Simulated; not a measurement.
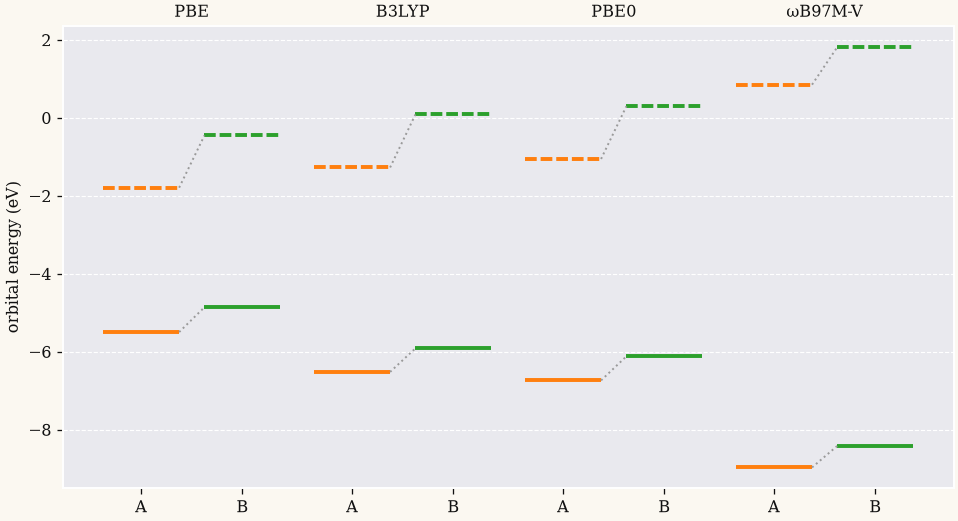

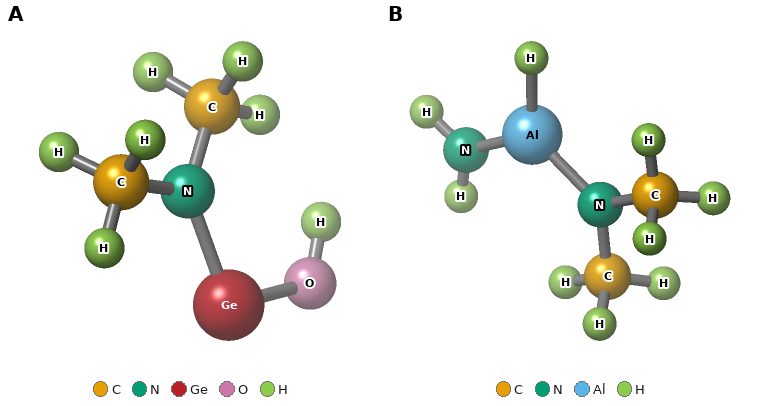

One change: A, C₂H₇GeNO (SMILES C[N](C)[Ge][OH]), becomes B, C₂H₉AlN₂ (SMILES C[N](C)[AlH][NH2]). GeHO (bound through Ge) on N is replaced by AlNH₃ (bound through Al). HOMO (solid) and LUMO (dashed) computed in def2-TZVPP at PBE0-D4/def2-TZVP geometries, both minima by their frequencies, gas phase. Empty levels above zero depend strongly on the basis.

What does the change do to HOMO and LUMO?

PBE: the HOMO rises by 0.64 eV, the LUMO rises by 1.34 eV, and the separation goes from 3.70 to 4.41 eV. B3LYP: the HOMO rises by 0.61 eV, the LUMO rises by 1.36 eV, and the separation goes from 5.25 to 6.00 eV. PBE0: the HOMO rises by 0.62 eV, the LUMO rises by 1.35 eV, and the separation goes from 5.68 to 6.42 eV. ωB97M-V: the HOMO rises by 0.55 eV, the LUMO rises by 0.97 eV, and the separation goes from 9.82 to 10.23 eV.

Do the functionals agree on the effect?

They agree on the direction for both levels; the HOMO shift lies between 0.55 and 0.64 eV and the LUMO shift between 0.97 and 1.36 eV, while the separations themselves differ by up to 6.1 eV between functionals.

Caveats: one conformer of each flexible molecule.
